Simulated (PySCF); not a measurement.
## Single-point calculation of HO

The run: single-point calculation of HO, multiplicity 2, SMILES [OH]. Method and program: KT3/ccECP-aug-cc-pVDZ, UKS, core potentials ccecp (PySCF 2.14.0).

The geometry comes from this level: GFN2-xTB.

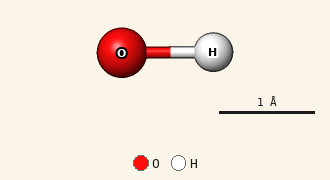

The input geometry (ball-and-stick view, seen at a tilt).

Key numbers

- outcome: converged
- total energy: −16.739680 hartree
- basis functions: 31
- ⟨S²⟩: 0.753
- dipole moment: 1.64 D
- hardware: 1 thread of Arm Neoverse V1, 24 GiB of memory available, shared host
- wall time: 1.5 s
- peak memory: 0.16 GiB

Input (calc.py)
```python
import pyscf.grad
from pyscf import gto, dft
from pyscf.pbc.tools.pyscf_ase import PySCF, ase_atoms_to_pyscf
from ase.io import read

atoms = read('start.xyz')

molecule = gto.M(
    atom=ase_atoms_to_pyscf(atoms),
    spin=1,
    ecp={'O': 'ccecp', 'H': 'ccecp'},
    basis='ccecp-aug-cc-pvdz',
    verbose=3,
    max_memory=1860,
)

mf = dft.UKS(molecule)
mf.xc = 'kt3'
mf = mf.density_fit(auxbasis='aug-cc-pvtz-jkfit')
mf.max_cycle = 100
atoms.calc = PySCF(method=mf)

e_ev = atoms.get_potential_energy()
print('energy %.6f eV' % e_ev)
```

File start.xyz
```
2

O      0.411770    -0.131830     0.212430
H     -0.411770     0.131830    -0.212430
```

Launched with:
```bash
OMP_NUM_THREADS=1 python calc.py
```

The program's output
```
WARN: HOMO -0.427497215291507 >= LUMO -0.427497215291508

converged SCF energy = -16.7396804498427  <S^2> = 0.75256003  2S+1 = 2.0025584
energy -455.509907 eV
```
